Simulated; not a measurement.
# Molecular dynamics of SnH$_{3}$Cl (part 2 of 3)

The same run, continued: SnH$_{3}$Cl; RKS PBE0-D4/def2-mTZVP. It belongs to a series of runs on one base structure; here: dynamics from the highest image of the converged band.

Geometry of the input (Å):
```
Sn 0.3400  -0.0809  -0.5088
H  0.6173  -0.0726  1.4044
H  1.7573  0.1291  0.4479
Cl -0.9136  1.9181  -0.5328
H  -0.6971  -1.3470  -0.0293
```

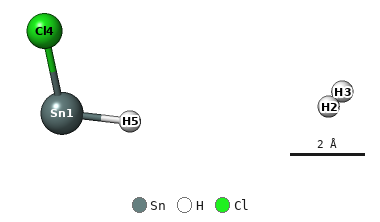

Fig. 1: The geometry at step 152 of the log (ball-and-stick view, seen at an oblique angle; atoms are numbered from 1 in the order of the input).

### What the program printed, continued
```
md step   104: t =    52.00 fs  T =  4959.6 K  F+E_penalty+E_count = -18399.13941728 eV  E_kin = 1.923241 eV  conserved = -18397.21617624 eV  (25 SCF iters, 3 dispersion substeps)
md step   105: t =    52.50 fs  T =  4796.8 K  F+E_penalty+E_count = -18399.06449667 eV  E_kin = 1.860122 eV  conserved = -18397.20437491 eV  (29 SCF iters, 3 dispersion substeps)
md step   106: t =    53.00 fs  T =  4302.5 K  F+E_penalty+E_count = -18398.86469083 eV  E_kin = 1.668421 eV  conserved = -18397.19626955 eV  (29 SCF iters, 3 dispersion substeps)
md step   107: t =    53.50 fs  T =  3761.4 K  F+E_penalty+E_count = -18398.65059619 eV  E_kin = 1.458593 eV  conserved = -18397.19200286 eV  (30 SCF iters, 3 dispersion substeps)
md step   108: t =    54.00 fs  T =  3350.4 K  F+E_penalty+E_count = -18398.48941403 eV  E_kin = 1.299233 eV  conserved = -18397.19018134 eV  (30 SCF iters, 3 dispersion substeps)
md step   109: t =    54.50 fs  T =  3149.8 K  F+E_penalty+E_count = -18398.41101283 eV  E_kin = 1.221446 eV  conserved = -18397.18956662 eV  (30 SCF iters, 3 dispersion substeps)
md step   110: t =    55.00 fs  T =  3187.5 K  F+E_penalty+E_count = -18398.42571294 eV  E_kin = 1.236050 eV  conserved = -18397.18966320 eV  (30 SCF iters, 3 dispersion substeps)
md step   111: t =    55.50 fs  T =  3459.0 K  F+E_penalty+E_count = -18398.53186071 eV  E_kin = 1.341330 eV  conserved = -18397.19053100 eV  (30 SCF iters, 3 dispersion substeps)
md step   112: t =    56.00 fs  T =  3925.3 K  F+E_penalty+E_count = -18398.71494386 eV  E_kin = 1.522136 eV  conserved = -18397.19280811 eV  (30 SCF iters, 3 dispersion substeps)
md step   113: t =    56.50 fs  T =  4486.3 K  F+E_penalty+E_count = -18398.93761367 eV  E_kin = 1.739707 eV  conserved = -18397.19790716 eV  (30 SCF iters, 3 dispersion substeps)
md step   114: t =    57.00 fs  T =  4941.0 K  F+E_penalty+E_count = -18399.12311281 eV  E_kin = 1.916014 eV  conserved = -18397.20709854 eV  (29 SCF iters, 3 dispersion substeps)
md step   115: t =    57.50 fs  T =  4971.2 K  F+E_penalty+E_count = -18399.14636994 eV  E_kin = 1.927731 eV  conserved = -18397.21863918 eV  (29 SCF iters, 3 dispersion substeps)
md step   116: t =    58.00 fs  T =  4296.3 K  F+E_penalty+E_count = -18398.88075633 eV  E_kin = 1.666017 eV  conserved = -18397.21473892 eV  (28 SCF iters, 3 dispersion substeps)
md step   117: t =    58.50 fs  T =  3336.2 K  F+E_penalty+E_count = -18398.47219276 eV  E_kin = 1.293714 eV  conserved = -18397.17847869 eV  (30 SCF iters, 3 dispersion substeps)
md step   118: t =    59.00 fs  T =  3263.8 K  F+E_penalty+E_count = -18398.44129807 eV  E_kin = 1.265627 eV  conserved = -18397.17567072 eV  (30 SCF iters, 3 dispersion substeps)
md step   119: t =    59.50 fs  T =  4152.7 K  F+E_penalty+E_count = -18398.82314599 eV  E_kin = 1.610339 eV  conserved = -18397.21280704 eV  (30 SCF iters, 3 dispersion substeps)
md step   120: t =    60.00 fs  T =  4838.8 K  F+E_penalty+E_count = -18399.09558482 eV  E_kin = 1.876406 eV  conserved = -18397.21917920 eV  (28 SCF iters, 3 dispersion substeps)
md step   121: t =    60.50 fs  T =  4820.6 K  F+E_penalty+E_count = -18399.07721720 eV  E_kin = 1.869319 eV  conserved = -18397.20789846 eV  (25 SCF iters, 3 dispersion substeps)
md step   122: t =    61.00 fs  T =  4352.0 K  F+E_penalty+E_count = -18398.88590819 eV  E_kin = 1.687616 eV  conserved = -18397.19829249 eV  (29 SCF iters, 3 dispersion substeps)
md step   123: t =    61.50 fs  T =  3762.3 K  F+E_penalty+E_count = -18398.65186514 eV  E_kin = 1.458955 eV  conserved = -18397.19291021 eV  (30 SCF iters, 3 dispersion substeps)
md step   124: t =    62.00 fs  T =  3261.4 K  F+E_penalty+E_count = -18398.45519929 eV  E_kin = 1.264725 eV  conserved = -18397.19047460 eV  (30 SCF iters, 3 dispersion substeps)
md step   125: t =    62.50 fs  T =  2955.7 K  F+E_penalty+E_count = -18398.33568730 eV  E_kin = 1.146147 eV  conserved = -18397.18954073 eV  (30 SCF iters, 3 dispersion substeps)
md step   126: t =    63.00 fs  T =  2886.8 K  F+E_penalty+E_count = -18398.30886626 eV  E_kin = 1.119449 eV  conserved = -18397.18941724 eV  (24 SCF iters, 3 dispersion substeps)
md step   127: t =    63.50 fs  T =  3060.6 K  F+E_penalty+E_count = -18398.37684593 eV  E_kin = 1.186847 eV  conserved = -18397.18999871 eV  (30 SCF iters, 3 dispersion substeps)
md step   128: t =    64.00 fs  T =  3450.8 K  F+E_penalty+E_count = -18398.52986837 eV  E_kin = 1.338140 eV  conserved = -18397.19172861 eV  (30 SCF iters, 3 dispersion substeps)
md step   129: t =    64.50 fs  T =  3981.4 K  F+E_penalty+E_count = -18398.73966568 eV  E_kin = 1.543911 eV  conserved = -18397.19575458 eV  (30 SCF iters, 3 dispersion substeps)
md step   130: t =    65.00 fs  T =  4484.8 K  F+E_penalty+E_count = -18398.94275200 eV  E_kin = 1.739135 eV  conserved = -18397.20361720 eV  (29 SCF iters, 3 dispersion substeps)
md step   131: t =    65.50 fs  T =  4679.4 K  F+E_penalty+E_count = -18399.02997069 eV  E_kin = 1.814585 eV  conserved = -18397.21538571 eV  (28 SCF iters, 3 dispersion substeps)
md step   132: t =    66.00 fs  T =  4222.5 K  F+E_penalty+E_count = -18398.85678126 eV  E_kin = 1.637402 eV  conserved = -18397.21937951 eV  (29 SCF iters, 3 dispersion substeps)
md step   133: t =    66.50 fs  T =  3239.0 K  F+E_penalty+E_count = -18398.44691559 eV  E_kin = 1.256027 eV  conserved = -18397.19088897 eV  (29 SCF iters, 3 dispersion substeps)
md step   134: t =    67.00 fs  T =  2800.2 K  F+E_penalty+E_count = -18398.25421050 eV  E_kin = 1.085863 eV  conserved = -18397.16834747 eV  (31 SCF iters, 3 dispersion substeps)
md step   135: t =    67.50 fs  T =  3510.5 K  F+E_penalty+E_count = -18398.56448482 eV  E_kin = 1.361295 eV  conserved = -18397.20319009 eV  (30 SCF iters, 3 dispersion substeps)
md step   136: t =    68.00 fs  T =  4378.2 K  F+E_penalty+E_count = -18398.91835219 eV  E_kin = 1.697773 eV  conserved = -18397.22057883 eV  (29 SCF iters, 3 dispersion substeps)
md step   137: t =    68.50 fs  T =  4583.3 K  F+E_penalty+E_count = -18398.98900464 eV  E_kin = 1.777316 eV  conserved = -18397.21168838 eV  (29 SCF iters, 3 dispersion substeps)
md step   138: t =    69.00 fs  T =  4228.2 K  F+E_penalty+E_count = -18398.84032230 eV  E_kin = 1.639615 eV  conserved = -18397.20070705 eV  (29 SCF iters, 3 dispersion substeps)
md step   139: t =    69.50 fs  T =  3665.6 K  F+E_penalty+E_count = -18398.61564321 eV  E_kin = 1.421457 eV  conserved = -18397.19418622 eV  (25 SCF iters, 3 dispersion substeps)
md step   140: t =    70.00 fs  T =  3139.9 K  F+E_penalty+E_count = -18398.40864079 eV  E_kin = 1.217596 eV  conserved = -18397.19104433 eV  (31 SCF iters, 3 dispersion substeps)
md step   141: t =    70.50 fs  T =  2786.2 K  F+E_penalty+E_count = -18398.27017935 eV  E_kin = 1.080426 eV  conserved = -18397.18975335 eV  (30 SCF iters, 3 dispersion substeps)
md step   142: t =    71.00 fs  T =  2661.7 K  F+E_penalty+E_count = -18398.22154805 eV  E_kin = 1.032141 eV  conserved = -18397.18940673 eV  (29 SCF iters, 3 dispersion substeps)
md step   143: t =    71.50 fs  T =  2782.2 K  F+E_penalty+E_count = -18398.26861579 eV  E_kin = 1.078881 eV  conserved = -18397.18973467 eV  (29 SCF iters, 3 dispersion substeps)
md step   144: t =    72.00 fs  T =  3132.8 K  F+E_penalty+E_count = -18398.40582650 eV  E_kin = 1.214818 eV  conserved = -18397.19100824 eV  (30 SCF iters, 3 dispersion substeps)
md step   145: t =    72.50 fs  T =  3656.8 K  F+E_penalty+E_count = -18398.61218661 eV  E_kin = 1.418051 eV  conserved = -18397.19413520 eV  (30 SCF iters, 3 dispersion substeps)
md step   146: t =    73.00 fs  T =  4220.2 K  F+E_penalty+E_count = -18398.83716246 eV  E_kin = 1.636516 eV  conserved = -18397.20064631 eV  (30 SCF iters, 3 dispersion substeps)
md step   147: t =    73.50 fs  T =  4578.8 K  F+E_penalty+E_count = -18398.98717440 eV  E_kin = 1.775549 eV  conserved = -18397.21162564 eV  (29 SCF iters, 3 dispersion substeps)
md step   148: t =    74.00 fs  T =  4379.8 K  F+E_penalty+E_count = -18398.91892608 eV  E_kin = 1.698418 eV  conserved = -18397.22050815 eV  (28 SCF iters, 3 dispersion substeps)
md step   149: t =    74.50 fs  T =  3521.8 K  F+E_penalty+E_count = -18398.56875806 eV  E_kin = 1.365665 eV  conserved = -18397.20309327 eV  (29 SCF iters, 3 dispersion substeps)
md step   150: t =    75.00 fs  T =  2825.2 K  F+E_penalty+E_count = -18398.26382319 eV  E_kin = 1.095557 eV  conserved = -18397.16826637 eV  (31 SCF iters, 3 dispersion substeps)
md step   151: t =    75.50 fs  T =  3281.1 K  F+E_penalty+E_count = -18398.46320626 eV  E_kin = 1.272333 eV  conserved = -18397.19087278 eV  (30 SCF iters, 3 dispersion substeps)
md step   152: t =    76.00 fs  T =  4282.9 K  F+E_penalty+E_count = -18398.88021190 eV  E_kin = 1.660840 eV  conserved = -18397.21937158 eV  (29 SCF iters, 3 dispersion substeps)
md step   153: t =    76.50 fs  T =  4758.8 K  F+E_penalty+E_count = -18399.06076008 eV  E_kin = 1.845369 eV  conserved = -18397.21539115 eV  (28 SCF iters, 3 dispersion substeps)
md step   154: t =    77.00 fs  T =  4583.1 K  F+E_penalty+E_count = -18398.98087230 eV  E_kin = 1.777215 eV  conserved = -18397.20365714 eV  (29 SCF iters, 3 dispersion substeps)
md step   155: t =    77.50 fs  T =  4096.6 K  F+E_penalty+E_count = -18398.78439239 eV  E_kin = 1.588567 eV  conserved = -18397.19582585 eV  (29 SCF iters, 3 dispersion substeps)
md step   156: t =    78.00 fs  T =  3581.2 K  F+E_penalty+E_count = -18398.58054238 eV  E_kin = 1.388704 eV  conserved = -18397.19183879 eV  (25 SCF iters, 3 dispersion substeps)
md step   157: t =    78.50 fs  T =  3202.5 K  F+E_penalty+E_count = -18398.43199512 eV  E_kin = 1.241862 eV  conserved = -18397.19013309 eV  (30 SCF iters, 3 dispersion substeps)
md step   158: t =    79.00 fs  T =  3035.3 K  F+E_penalty+E_count = -18398.36660261 eV  E_kin = 1.177041 eV  conserved = -18397.18956197 eV  (30 SCF iters, 3 dispersion substeps)
md step   159: t =    79.50 fs  T =  3105.5 K  F+E_penalty+E_count = -18398.39394509 eV  E_kin = 1.204265 eV  conserved = -18397.18968026 eV  (30 SCF iters, 3 dispersion substeps)
md step   160: t =    80.00 fs  T =  3407.5 K  F+E_penalty+E_count = -18398.51196850 eV  E_kin = 1.321374 eV  conserved = -18397.19059413 eV  (30 SCF iters, 3 dispersion substeps)
md step   161: t =    80.50 fs  T =  3900.2 K  F+E_penalty+E_count = -18398.70541680 eV  E_kin = 1.512418 eV  conserved = -18397.19299867 eV  (30 SCF iters, 3 dispersion substeps)
md step   162: t =    81.00 fs  T =  4478.9 K  F+E_penalty+E_count = -18398.93515980 eV  E_kin = 1.736834 eV  conserved = -18397.19832551 eV  (30 SCF iters, 3 dispersion substeps)
md step   163: t =    81.50 fs  T =  4935.1 K  F+E_penalty+E_count = -18399.12169418 eV  E_kin = 1.913748 eV  conserved = -18397.20794635 eV  (29 SCF iters, 3 dispersion substeps)
md step   164: t =    82.00 fs  T =  4938.6 K  F+E_penalty+E_count = -18399.13425358 eV  E_kin = 1.915076 eV  conserved = -18397.21917708 eV  (27 SCF iters, 3 dispersion substeps)
md step   165: t =    82.50 fs  T =  4238.9 K  F+E_penalty+E_count = -18398.85637326 eV  E_kin = 1.643743 eV  conserved = -18397.21263006 eV  (27 SCF iters, 3 dispersion substeps)
md step   166: t =    83.00 fs  T =  3343.7 K  F+E_penalty+E_count = -18398.47201733 eV  E_kin = 1.296619 eV  conserved = -18397.17539855 eV  (30 SCF iters, 3 dispersion substeps)
md step   167: t =    83.50 fs  T =  3418.1 K  F+E_penalty+E_count = -18398.50400653 eV  E_kin = 1.325477 eV  conserved = -18397.17852991 eV  (29 SCF iters, 3 dispersion substeps)
md step   168: t =    84.00 fs  T =  4379.9 K  F+E_penalty+E_count = -18398.91320852 eV  E_kin = 1.698431 eV  conserved = -18397.21477747 eV  (29 SCF iters, 3 dispersion substeps)
md step   169: t =    84.50 fs  T =  5054.4 K  F+E_penalty+E_count = -18399.17854764 eV  E_kin = 1.959988 eV  conserved = -18397.21855934 eV  (28 SCF iters, 3 dispersion substeps)
md step   170: t =    85.00 fs  T =  5025.1 K  F+E_penalty+E_count = -18399.15568295 eV  E_kin = 1.948653 eV  conserved = -18397.20703038 eV  (29 SCF iters, 3 dispersion substeps)
md step   171: t =    85.50 fs  T =  4571.5 K  F+E_penalty+E_count = -18398.97055456 eV  E_kin = 1.772728 eV  conserved = -18397.19782642 eV  (29 SCF iters, 3 dispersion substeps)
md step   172: t =    86.00 fs  T =  4013.6 K  F+E_penalty+E_count = -18398.74919726 eV  E_kin = 1.556379 eV  conserved = -18397.19281834 eV  (30 SCF iters, 3 dispersion substeps)
md step   173: t =    86.50 fs  T =  3550.2 K  F+E_penalty+E_count = -18398.56726725 eV  E_kin = 1.376685 eV  conserved = -18397.19058244 eV  (30 SCF iters, 3 dispersion substeps)
md step   174: t =    87.00 fs  T =  3278.8 K  F+E_penalty+E_count = -18398.46119110 eV  E_kin = 1.271451 eV  conserved = -18397.18974048 eV  (25 SCF iters, 3 dispersion substeps)
md step   175: t =    87.50 fs  T =  3237.4 K  F+E_penalty+E_count = -18398.44507244 eV  E_kin = 1.255413 eV  conserved = -18397.18965922 eV  (29 SCF iters, 3 dispersion substeps)
md step   176: t =    88.00 fs  T =  3429.9 K  F+E_penalty+E_count = -18398.52032797 eV  E_kin = 1.330045 eV  conserved = -18397.19028313 eV  (30 SCF iters, 3 dispersion substeps)
md step   177: t =    88.50 fs  T =  3827.9 K  F+E_penalty+E_count = -18398.67650646 eV  E_kin = 1.484393 eV  conserved = -18397.19211334 eV  (30 SCF iters, 3 dispersion substeps)
md step   178: t =    89.00 fs  T =  4351.5 K  F+E_penalty+E_count = -18398.88378911 eV  E_kin = 1.687421 eV  conserved = -18397.19636848 eV  (30 SCF iters, 3 dispersion substeps)
md step   179: t =    89.50 fs  T =  4826.2 K  F+E_penalty+E_count = -18399.07609079 eV  E_kin = 1.871487 eV  conserved = -18397.20460336 eV  (29 SCF iters, 3 dispersion substeps)
md step   180: t =    90.00 fs  T =  4958.7 K  F+E_penalty+E_count = -18399.13926488 eV  E_kin = 1.922870 eV  conserved = -18397.21639507 eV  (29 SCF iters, 3 dispersion substeps)
md step   181: t =    90.50 fs  T =  4420.5 K  F+E_penalty+E_count = -18398.93259102 eV  E_kin = 1.714188 eV  conserved = -18397.21840267 eV  (28 SCF iters, 3 dispersion substeps)
md step   182: t =    91.00 fs  T =  3417.3 K  F+E_penalty+E_count = -18398.51224858 eV  E_kin = 1.325156 eV  conserved = -18397.18709303 eV  (29 SCF iters, 3 dispersion substeps)
md step   183: t =    91.50 fs  T =  3070.0 K  F+E_penalty+E_count = -18398.36015793 eV  E_kin = 1.190471 eV  conserved = -18397.16968722 eV  (30 SCF iters, 3 dispersion substeps)
md step   184: t =    92.00 fs  T =  3840.5 K  F+E_penalty+E_count = -18398.69551950 eV  E_kin = 1.489263 eV  conserved = -18397.20625607 eV  (30 SCF iters, 3 dispersion substeps)
md step   185: t =    92.50 fs  T =  4662.9 K  F+E_penalty+E_count = -18399.02850014 eV  E_kin = 1.808162 eV  conserved = -18397.22033861 eV  (28 SCF iters, 3 dispersion substeps)
md step   186: t =    93.00 fs  T =  4805.0 K  F+E_penalty+E_count = -18399.07384230 eV  E_kin = 1.863299 eV  conserved = -18397.21054327 eV  (28 SCF iters, 3 dispersion substeps)
md step   187: t =    93.50 fs  T =  4419.9 K  F+E_penalty+E_count = -18398.91389302 eV  E_kin = 1.713960 eV  conserved = -18397.19993266 eV  (28 SCF iters, 3 dispersion substeps)
md step   188: t =    94.00 fs  T =  3856.0 K  F+E_penalty+E_count = -18398.68905711 eV  E_kin = 1.495262 eV  conserved = -18397.19379551 eV  (29 SCF iters, 3 dispersion substeps)
md step   189: t =    94.50 fs  T =  3346.6 K  F+E_penalty+E_count = -18398.48863632 eV  E_kin = 1.297730 eV  conserved = -18397.19090612 eV  (30 SCF iters, 3 dispersion substeps)
md step   190: t =    95.00 fs  T =  3016.2 K  F+E_penalty+E_count = -18398.35937949 eV  E_kin = 1.169624 eV  conserved = -18397.18975521 eV  (30 SCF iters, 3 dispersion substeps)
md step   191: t =    95.50 fs  T =  2916.1 K  F+E_penalty+E_count = -18398.32030686 eV  E_kin = 1.130806 eV  conserved = -18397.18950046 eV  (29 SCF iters, 3 dispersion substeps)
md step   192: t =    96.00 fs  T =  3058.0 K  F+E_penalty+E_count = -18398.37574446 eV  E_kin = 1.185825 eV  conserved = -18397.18991913 eV  (25 SCF iters, 3 dispersion substeps)
md step   193: t =    96.50 fs  T =  3422.8 K  F+E_penalty+E_count = -18398.51861645 eV  E_kin = 1.327286 eV  conserved = -18397.19133009 eV  (30 SCF iters, 3 dispersion substeps)
md step   194: t =    97.00 fs  T =  3948.2 K  F+E_penalty+E_count = -18398.72572781 eV  E_kin = 1.531024 eV  conserved = -18397.19470405 eV  (30 SCF iters, 3 dispersion substeps)
md step   195: t =    97.50 fs  T =  4490.6 K  F+E_penalty+E_count = -18398.94297219 eV  E_kin = 1.741357 eV  conserved = -18397.20161504 eV  (29 SCF iters, 3 dispersion substeps)
md step   196: t =    98.00 fs  T =  4794.2 K  F+E_penalty+E_count = -18399.07198497 eV  E_kin = 1.859102 eV  conserved = -18397.21288293 eV  (29 SCF iters, 3 dispersion substeps)
md step   197: t =    98.50 fs  T =  4505.7 K  F+E_penalty+E_count = -18398.96779696 eV  E_kin = 1.747229 eV  conserved = -18397.22056845 eV  (27 SCF iters, 3 dispersion substeps)
md step   198: t =    99.00 fs  T =  3583.6 K  F+E_penalty+E_count = -18398.58942286 eV  E_kin = 1.389667 eV  conserved = -18397.19975596 eV  (29 SCF iters, 3 dispersion substeps)
md step   199: t =    99.50 fs  T =  2934.9 K  F+E_penalty+E_count = -18398.30561091 eV  E_kin = 1.138100 eV  conserved = -18397.16751064 eV  (30 SCF iters, 3 dispersion substeps)
these checks for a lower state are left out or cut short: starts, cluster_reference, orbital_swaps, neighbouring_geometries, increment
797 factors; integrals over basis functions are off by at most 2.9e-4 eV
mean field -18398.48223474 eV, -676.1317511874 hartree, gradient 7.5e-6 eV, S^2 0.000000; 0 other end points of the search recorded, 0 dependent functions left out
the calculation of the forces begins
reference -18398.48227721 eV, -676.1317527483 hartree; 21, 21 occupied and 46, 46 virtual orbitals, 797 factors
797 factors; integrals over basis functions are off by at most 2.9e-4 eV
mean field -18398.48223474 eV, -676.1317511874 hartree, gradient 7.5e-6 eV, S^2 0.000000; 1 other end points of the search recorded, 0 dependent functions left out
the calculation of the forces begins
reference -18398.48227721 eV, -676.1317527483 hartree; 21, 21 occupied and 46, 46 virtual orbitals, 797 factors
md step   200: t =   100.00 fs  T =  3458.1 K  F+E_penalty+E_count = -18398.53562497 eV  E_kin = 1.340968 eV  conserved = -18397.19465666 eV  (25 SCF iters, 3 dispersion substeps)
```

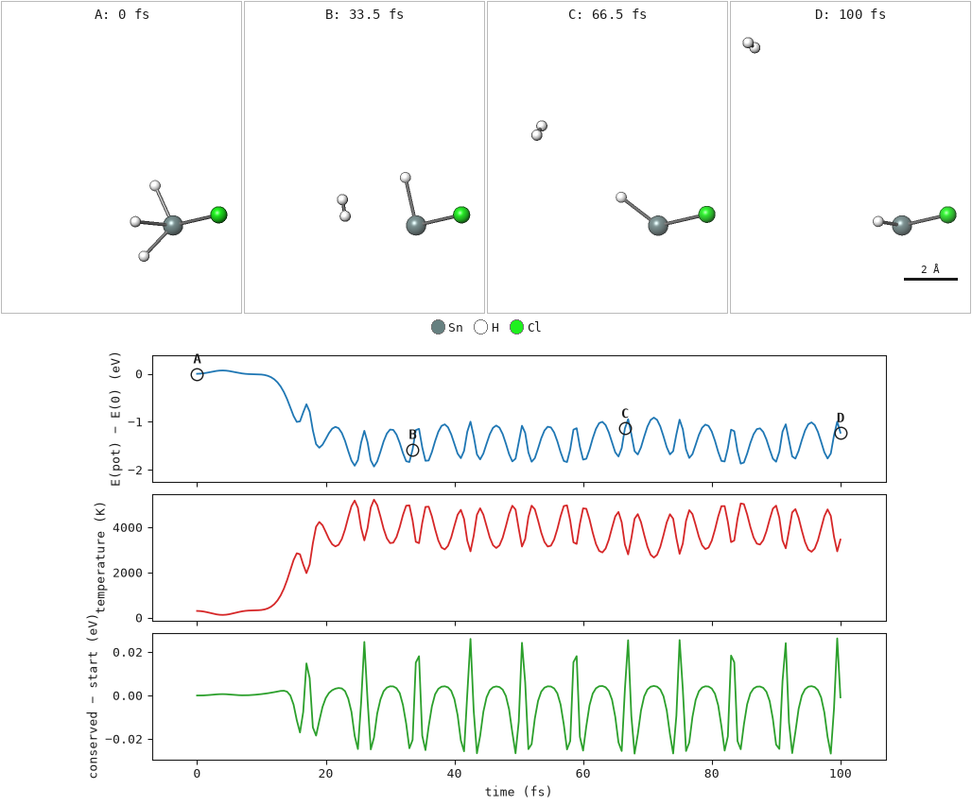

Fig. 2: Frames of the molecular dynamics (ball-and-stick, seen at a tilt) above the curves, on which the letters mark them. The trajectory kept here has 201 frames over 100 fs. The temperature starts at 300 K, ranges from 124 to 5225 K and averages 3874 K over the second half. The potential energy ends 1.225 eV below its first value. The conserved quantity stays within 0.053 eV. After an unweighted best fit of the last frame on the first, the root-mean-square displacement is 3.78 Å.

```
Total energy: -18398.53566744 eV, -676.1337148031 hartree
Atom 0 at     0.287030    -0.111653    -0.656451 Å, force    -0.133230     0.000038    -0.065114 eV/Å
Atom 1 at     3.043854     0.365115     8.491705 Å, force    -3.991373    -4.869949    -5.990045 eV/Å
Atom 2 at     3.318483     0.700212     8.903860 Å, force     3.991370     4.869963     5.990034 eV/Å
Atom 3 at    -0.909276     1.929689    -0.488201 Å, force    -0.680680     0.257434    -0.237591 eV/Å
Atom 4 at     1.399357     0.865236     0.247144 Å, force     0.813913    -0.257484     0.302715 eV/Å
Dipole moment:     0.280471    -0.606010    -0.086405 e Å
```

Time and hardware: the PBE0-D4/def2-mTZVP dynamics run behind this (5 atoms in its input) needed 8 min on one thread of Arm Neoverse V1, with a peak memory of 0.13 GiB. Command: `dft run input.yaml --threads 1 --pin off --max-ram 2048MiB --backend cpu --events-out ev --progress --plain --runs-dir out`. The host was shared, and the program was a development build.
